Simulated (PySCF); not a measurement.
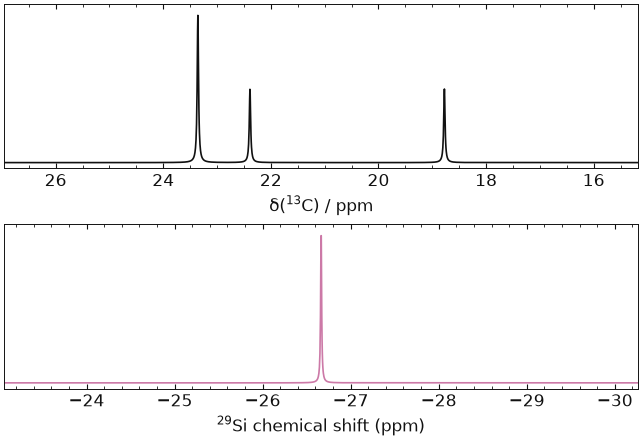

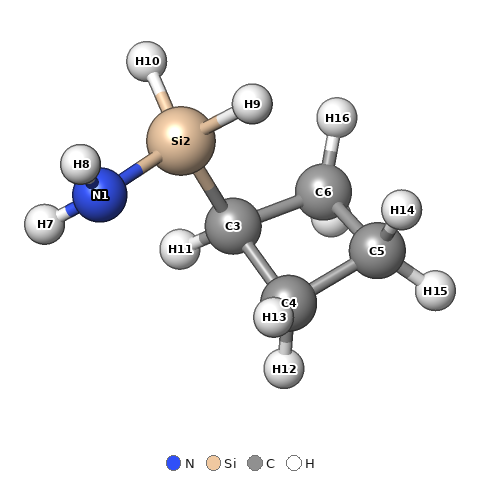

Spectrum and numbered structure of C₄H₁₁NSi, SMILES N[SiH2]C1CCC1. GIAO shifts, PBE0/pcSseg-1 (IEF-PCM cyclohexane) in PySCF, at a PBE0-D3(BJ)/def2-SVP geometry (no frequency check), against TMS for ¹³C and TMS for ²⁹Si computed at the same level. fully decoupled, line heights follow the number of nuclei, widths are arbitrary (no quadrupolar broadening); values of one conformer, averaged over nuclei that symmetry, rotation about single bonds, ring flips or inversion at nitrogen exchange, these motions taken as fast; other conformers aren't averaged in.

Question: Which atoms give which ¹³C line?

Answer:
```tsv
δ (ppm)	nuclei	atoms
23.4	2	C4, C6
22.4	1	C5
18.8	1	C3
```

The order of signals that lie close, as those under 2 ppm apart, is within the error of the method.

Question: Where does the ²⁹Si line lie?

Answer: At −26.7 ppm (Si2).

The PBE0/pcSseg-1 NMR shielding run behind this (17 atoms in its input) took 27 s on one thread of Intel Xeon Platinum 8259CL, with a peak memory of 0.91 GiB. The host was shared with other jobs, which can slow a run.
